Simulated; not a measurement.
**Single-point calculation of Al2Cu**

The run: single-point calculation of Al2Cu (P-3m1, 3 atoms in the cell). Method and program: DFT, PBE, plane waves, PAW, no spin polarisation.

The structure was made by a generator, so it may or may not be a known phase. Figures and captions count atoms from 1; the log counts them from 0 in places.

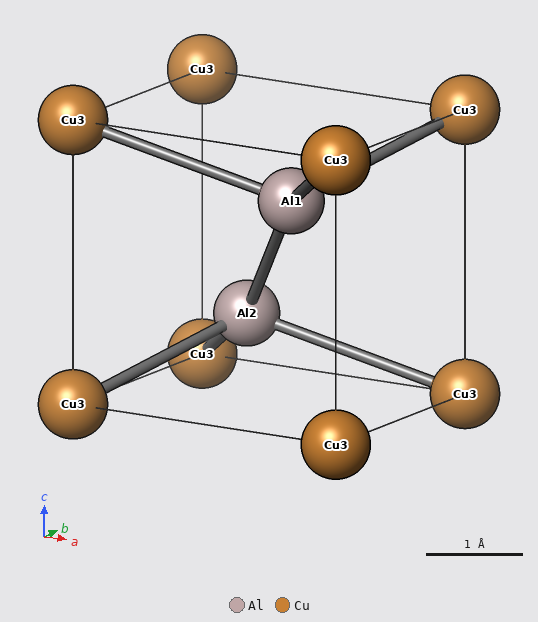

Figure 1. The input geometry (ball-and-stick view of the cell of the calculation, seen slightly off an axis; atoms are numbered from 1 in the order of the input).

**The input**
```yaml
crystal:
  lattice:
    - [4.1961127644, 0.0, 0.0]
    - [-2.0980563822, 3.6339402511, 0.0]
    - [0.0, 0.0, 3.0135156375]
  atoms:
    - { symbol: Al, position: [0.6666666667, 0.3333333333, 0.7507727466] }
    - { symbol: Al, position: [0.3333333333, 0.6666666667, 0.2492272534] }
    - { symbol: Cu, position: [0.0, 0.0, 0.0] }
basis:
  ecutwfc: 420
kpoints:
  mp_grid: { grid: [12, 12, 16] }
hamiltonian:
  xc: pbe
scf:
  occupations: { method: tetrahedron }
  convergence: { dr2_threshold: 1.0e-11 }
output:
  forces: true
  eigenvalues: true
  stress: true
```

Launch command:
```bash
dft run input.yaml --threads 1 --pin off --max-ram 2560MiB --backend cpu --events-out ev --progress --plain --runs-dir out
```

**The program's output**
```
Warning: output.forces, output.stress, relax.cell or npt_langevin: where a Kohn–Sham band that disperses or a degenerate level is filled in part under the method tetrahedron, the forces or the stress that this run publishes need not agree with its energy (scf.occupations.method in the input reference, under Limitations); prefer a smearing scheme for the forces or the stress
Engine: dft, x86_64-unknown-linux-gnu
Pseudopotentials: kind: paw
Pseudopotential: Al, paw, valence charge 3, recommended cutoff 420 eV (normal), Al.paw
Pseudopotential: Cu, paw, valence charge 19, recommended cutoff 420 eV (normal), Cu.paw
Functional definition: PBE
  parameter kappa = 0.804
  parameter beta = 0.06672455060314922
  exchange = pbe_x(kappa = kappa, mu = beta*pi^2/3)
  correlation = pbe_c(beta = beta)
Crystal: 3 atoms, lattice volume = 45.951 Å³
Basis set: ecut = 420 eV, 893 PW (Γ), exchange–correlation on 60×60×48 points (8 copies of the dense FFT grid, shifted against one another)
Bands: 17, of which v1, the nominal top of the filled ones, is band 13 counted from 1 (12 counted from 0)
Symmetry: 12 space group operations
Space group: P-3m1 (ITA 164), of the structure as read, at distance tolerance 3.6e-5 Å
k-points: 255 of 2304
Non-local potential: Al, projectors of the file, l = 0: 2, l = 1: 2, l = 2: 1
Non-local potential: Cu, projectors of the file, l = 0: 3, l = 1: 2, l = 2: 3, l = 3: 1
PAW form: soft (Blöchl's): semilocal exchange-correlation on the pseudo side does not see the compensation charge
PAW one-centre angular grid: Al, 110 points (default); XC on 64 Gauss nodes
PAW one-centre angular grid: Cu, 590 points (default); XC on 64 Gauss nodes
Initial density: superposition of atomic densities (neutral atoms: chi_scale 0, normalization atom), corrected by the library's trained network
Initial wavefunctions: pseudopotential atomic-orbital guess
Functional: x = pbe(κ = 0.804, μ = 0.2195149727645171), c = pbe(β = 0.06672455060314922)
SCF iter   1: F=—  HF=-7700.080150 eV  |F-HF|=—  |Δ(HF+E_count)|=         —  Δρ=4.40e-3  dr2=5.82e-3  ethr=1.77e-3  ⟨swp⟩=6.0  Hψ=23011  notcnv=0
preconditioner: auto → none  [metal: no gap  n_scr=8 (ndim 8)  ℏωp=22.6 eV  f_vac=0.000  sad-step TF]
SCF iter   2: F=—  HF=-7700.080343 eV  |F-HF|=—  |Δ(HF+E_count)|=   1.92e-4  Δρ=3.75e-3  dr2=3.49e-3  ethr=2.33e-5  ⟨swp⟩=2.1  Hψ=9406  notcnv=0  defer=55
SCF iter   3: F=—  HF=-7700.079462 eV  |F-HF|=—  |Δ(HF+E_count)|=   8.80e-4  Δρ=9.17e-4  dr2=2.66e-4  ethr=1.40e-5  ⟨swp⟩=2.0  Hψ=7097  notcnv=0  defer=55
SCF iter   4: F=—  HF=-7700.079418 eV  |F-HF|=—  |Δ(HF+E_count)|=   4.44e-5  Δρ=1.60e-4  dr2=6.29e-6  ethr=1.06e-6  ⟨swp⟩=2.4  Hψ=6776  notcnv=0  defer=55
SCF iter   5: F=—  HF=-7700.079435 eV  |F-HF|=—  |Δ(HF+E_count)|=   1.70e-5  Δρ=5.66e-5  dr2=6.97e-7  ethr=2.51e-8  ⟨swp⟩=2.0  Hψ=7465  notcnv=0  defer=55
SCF iter   6: F=—  HF=-7700.079436 eV  |F-HF|=—  |Δ(HF+E_count)|=   8.77e-7  Δρ=2.33e-5  dr2=1.29e-7  ethr=2.79e-9  ⟨swp⟩=2.0  Hψ=7190  notcnv=0  defer=55
SCF iter   7: F=—  HF=-7700.079437 eV  |F-HF|=—  |Δ(HF+E_count)|=   6.67e-7  Δρ=5.65e-6  dr2=1.20e-8  ethr=5.16e-10  ⟨swp⟩=2.0  Hψ=7015  notcnv=0  defer=55
SCF iter   8: F=—  HF=-7700.079436 eV  |F-HF|=—  |Δ(HF+E_count)|=   7.97e-8  Δρ=1.20e-6  dr2=5.17e-10  ethr=4.79e-11  ⟨swp⟩=2.9  Hψ=7327  notcnv=0  defer=55
SCF iter   9: F=-7700.079436 eV  HF=-7700.079436 eV  |F-HF|=3.64e-12  |Δ(HF+E_count)|=  8.28e-10  Δρ=8.96e-8  dr2=3.60e-12  ethr=1.00e-12  ⟨swp⟩=4.2  Hψ=21394  notcnv=0
SCF 1 converged in 9 iterations: F = -7700.079436 eV  dr2 = 3.60e-12
  greatest PAW one-centre occupation: 1.000 electrons in one spin orbital (limit 2), on the Cu atom at site 2 (counted from 0), in its partial waves of l = 0
```

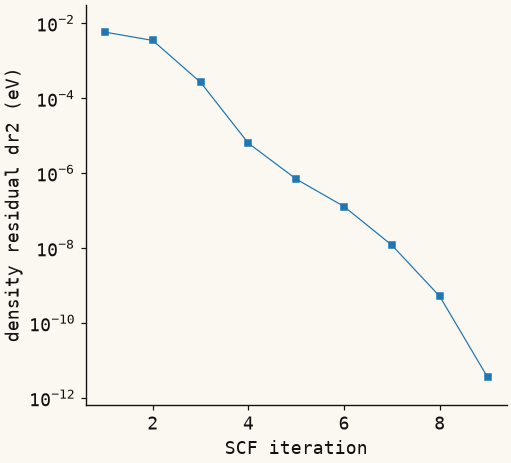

Figure 2. Convergence of the self-consistent field: density residual dr2 against the SCF iteration. The residual falls at every step.

```
SCF converged after 9 iterations
Stability not checked: this state was not tested for a lower state beside it, because cold or Methfessel-Paxton smearing, or corrected tetrahedra, fill the levels in a way that the test cannot read (fill_not_monotonic; see scf.lower_state_search)
Free energy (F): -7700.079436 eV
Harris-Foulkes:  -7700.079436 eV  (|F-HF|=3.64e-12)
Internal energy: -7700.079426 eV  (E = F + TS)
E sigma→0 (E₀):  -7700.079436 eV
Entropy (-TS):   -0.000010 eV (-0.003 meV/atom)
Fermi energy:    10.145481 eV
--- Per-component energies (eV) ---
  E_band       = -465.874766
  E_kinetic    = 345.312400
  E_local      = -5875.287596  (includes V_loc(G=0)·N_el)
  E_nonlocal   = 408.686937
  E_hartree    = 2642.945473
  E_xc         = -168.978123
  E_vxc        = -173.420184  (∫ρ·V_xc dr)
  E_paw        = -2596.353943  (= ΣΔE_a)
  E_vpaw       = -457.057373  (= ΣTr[D̂ρ^β])
  E_aug_tail   = 0.000275  (compensation charges beyond the density's cutoff)
  E_ewald      = -2456.404849
  E_smearing   = -0.000010  (= −TS)
  E_closure    = -0.000000  (closes the sum)
  Σ components = -7700.079436   (vs F -7700.079436, Δ=0.00e0)
--- Forces (eV/Å), atoms counted from 1 ---
  atom   1  Al    -0.00000000    -0.00000000     0.01651870
  atom   2  Al     0.00000000     0.00000000    -0.01651870
  atom   3  Cu     0.00000000     0.00000000     0.00000000
  max |Σ_I F_I| component: 4.63e-18 eV/Å
--- Stress (GPa, compression-positive) ---
       -0.057940      -0.000000       0.000000
       -0.000000      -0.057940       0.000000
       -0.000000       0.000000      -0.162462
  P = ⅓ Tr σ = -0.0928 GPa (-0.928 kbar)
--- Band table (eV; the first three rows and the last of 255) ---
  k-point 0: bands = ["-103.2234", "-60.6620", "-60.6620", "-60.4421", "-0.6470", "5.7002", "5.7002", "6.2494", "6.9141", "6.9141", "10.3330", "10.3330", "10.7846", "10.7846", "10.9313", "13.4031", "15.5094"]
  k-point 1: bands = ["-103.2233", "-60.6619", "-60.6619", "-60.4423", "-0.5835", "5.7156", "5.7156", "6.2633", "6.8860", "6.8860", "10.4165", "10.4165", "10.8230", "10.8230", "10.9751", "13.2392", "14.1510"]
  k-point 2: bands = ["-103.2233", "-60.6619", "-60.6619", "-60.4431", "-0.3935", "5.7593", "5.7593", "6.2967", "6.8108", "6.8108", "10.6550", "10.6550", "10.9424", "10.9424", "11.0313", "12.1731", "13.8384"]
  k-point 254: bands = ["-103.2231", "-60.6615", "-60.6615", "-60.4488", "5.3842", "5.3842", "5.6673", "5.6673", "6.2388", "7.3313", "7.3313", "8.1805", "8.6310", "8.6955", "8.6955", "17.4920", "17.4920"]
```

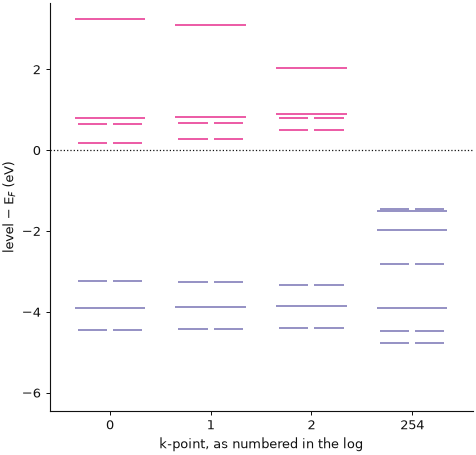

Figure 3. Kohn–Sham levels near the Fermi level (dotted) at the few k-points that the log prints; levels within 0.02 eV of each other stand side by side. The system is metallic on the full mesh.

**Results in brief**

```json
{"quantity": "outcome", "value": "converged"}
{"quantity": "space group (tolerance 0.01 Å)", "value": "P-3m1 (164)"}
{"quantity": "electrons treated", "value": "25"}
{"quantity": "free energy", "value": "−7700.0794 eV"}
{"quantity": "Fermi energy", "value": "10.145 eV"}
{"quantity": "gap on the k-point mesh", "value": "none (metallic)"}
{"quantity": "pressure", "value": "−0.09 GPa"}
{"quantity": "largest force (length of the vector)", "value": "0.017 eV/Å"}
{"quantity": "hardware", "value": "1 thread of Intel Xeon (Sapphire Rapids), 32 GiB of memory available, shared host"}
{"quantity": "wall time", "value": "8.1 s"}
{"quantity": "peak memory", "value": "0.49 GiB"}
```

**Remarks**

Settings chosen away from the usual ones: scf.occupations.width removed; scf.occupations.method set to tetrahedron (from gaussian); scf.convergence.dr2_threshold set to 1e-11. Warnings of the run: forces and stress from tetrahedron occupations may miss the slope of the energy.
